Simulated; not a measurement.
**Au2SeS2: what a guessed cell relaxes into**

Aim: relax a trial structure of Au2SeS2 and see where it ends.

Computed with an electronic-structure code (DFT PBE, scalar-relativistic, plane waves, PAW, unless a step's input says otherwise).

### Step 1. The structure to begin with

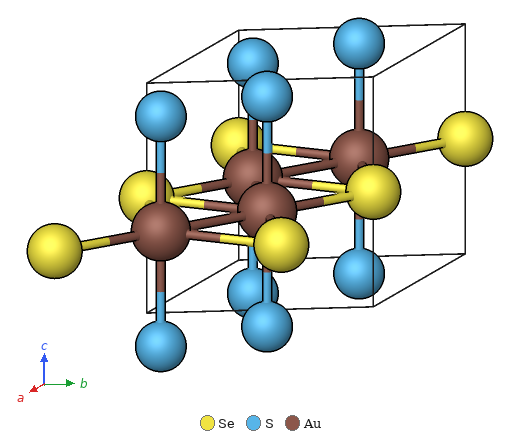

The starting structure, seen slightly off an axis (selenium yellow, sulfur blue, gold brown). 2×1×1 cells are drawn. Atoms on the faces are drawn again on the opposite ones.

Structure file:

```
Se S Au
1.0
     4.30939    0.00000    0.00000
    -2.15469    3.73204    0.00000
     0.00000    0.00000    4.49452
Se S Au
1 2 2
Direct
  0.00000 0.00000 0.50000
  0.33333 0.66667 0.00000
  0.66667 0.33333 0.00000
  0.33333 0.66667 0.50000
  0.66667 0.33333 0.50000
```

A structure generator made this guess: random cell by space group and Wyckoff sites (P6/mmm, No. 191). The dimensions are guesses.

### Step 2. A first look at the guess

File input.yaml:

```yaml
crystal:
  lattice:
    - [4.30938994, 0.0, 0.0]
    - [-2.15469497, 3.73204117, 0.0]
    - [0.0, 0.0, 4.49451751]
  atoms:
    - { symbol: Se, position: [0.0, 0.0, 0.5] }
    - { symbol: S, position: [0.33333333, 0.66666667, 0.0] }
    - { symbol: S, position: [0.66666667, 0.33333333, 0.0] }
    - { symbol: Au, position: [0.33333333, 0.66666667, 0.5] }
    - { symbol: Au, position: [0.66666667, 0.33333333, 0.5] }
basis:
  ecutwfc: 420
kpoints:
  mp_grid: { grid: [6, 6, 4] }
hamiltonian:
  xc: pbe
scf:
  occupations: { method: gaussian, width: 0.1 }
  lower_state_search: "off"
output:
  forces: true
  stress: true
  eigenvalues: true
```

Run with:

```bash
dft run input.yaml --threads 1 --pin off --max-ram 2048MiB --backend cpu --events-out ev --progress --plain --runs-dir out
```

The log of the run (excerpt; [...] marks lines left out):

```text
[...]
SCF converged after 7 iterations
Free energy (F): -33564.338937 eV
[...]
E sigma→0 (E₀):  -33564.329226 eV
Entropy (-TS):   -0.019423 eV (-3.885 meV/atom)
Fermi energy:    18.563661 eV
[...]
--- Forces (eV/Å), atoms counted from 1 ---
  atom   1  Se    -0.00000000    -0.00000000     0.00000000
  atom   2  S      0.00000000     0.00000000     0.00000000
  atom   3  S     -0.00000000    -0.00000000    -0.00000000
  atom   4  Au    -0.00000000    -0.00000000    -0.00000000
  atom   5  Au     0.00000000     0.00000000     0.00000000
[...]
--- Stress (GPa, compression-positive) ---
       75.450189       0.000000      -0.000000
        0.000000      75.450189      -0.000000
       -0.000000      -0.000000      69.651929
  P = ⅓ Tr σ = 73.5174 GPa (735.174 kbar)
--- Band table (eV; the first three rows and the last of 21) ---
[...]
```

Wall time 3.1 s (1 thread of Arm Neoverse V2, shared host); peak memory 0.36 GiB.

From the probe: pressure 73.5 GPa, largest force 0.00 eV/Å, gap on this mesh none (metal). A cheap, loose relaxation comes first.

### Step 3. Spin check on a coarse mesh

Changes to input.yaml since step 2:

```diff
@@ -9,4 +9,4 @@
     - { symbol: S, position: [0.66666667, 0.33333333, 0.0] }
-    - { symbol: Au, position: [0.33333333, 0.66666667, 0.5] }
-    - { symbol: Au, position: [0.66666667, 0.33333333, 0.5] }
+    - { symbol: Au, position: [0.33333333, 0.66666667, 0.5], spin: 1.0 }
+    - { symbol: Au, position: [0.66666667, 0.33333333, 0.5], spin: 1.0 }
 basis:
@@ -24 +24,4 @@
   eigenvalues: true
+  populations: true
+magnetization:
+  spin_polarized: true
```

Run with:

```bash
dft run input.yaml --threads 1 --pin off --max-ram 2048MiB --backend cpu --events-out ev --progress --plain --runs-dir out
```

The log of the run (excerpt; [...] marks lines left out):

```text
[...]
SCF converged after 17 iterations
Magnetization: -0.0000 μB (33.0000 up, 33.0000 down)
Absolute magnetization: 0.0000 μB (∫|ρ↑−ρ↓|, with the PAW one-centre terms)
Spin contamination: 0.0000 ħ² per cell (⟨S²⟩ above its minimum at these occupations)
[...]
        0.000000      75.450295      -0.000000
       -0.000000      -0.000000      69.651025
  P = ⅓ Tr σ = 73.5172 GPa (735.172 kbar)
--- Band table (eV; the first three rows and the last of 42) ---
[...]
--- Löwdin populations: 5 sites ---
  site symbol       q [e]    m [muB]
     0     Se     16.4917    -0.0000
     1      S      6.1209    -0.0000
     2      S      6.1209    -0.0000
     3     Au     18.2954    -0.0000
     4     Au     18.2954    -0.0000
  spilling = 0.010240 (of n_electrons = 66.000000)
```

It took 12 s on 1 thread of Arm Neoverse V2, shared host; peak memory 0.39 GiB.

Per atom:

| atom | Löwdin electrons |
| --- | --- |
| Se1 | 16.49 |
| S2 | 6.12 |
| S3 | 6.12 |
| Au4 | 18.30 |
| Au5 | 18.30 |

The Löwdin counts miss 0.68 of the 66 electrons, which the atomic orbitals do not span, so they are no charges.

The same cell is solved with trial moments on Au. The largest site moment that stays is 0.00 μB and the cell's total 0.00 μB. The workflow keeps spin only above 0.25 μB on a site, so the next run goes without spin.

(Continued in part 2 of 3.)
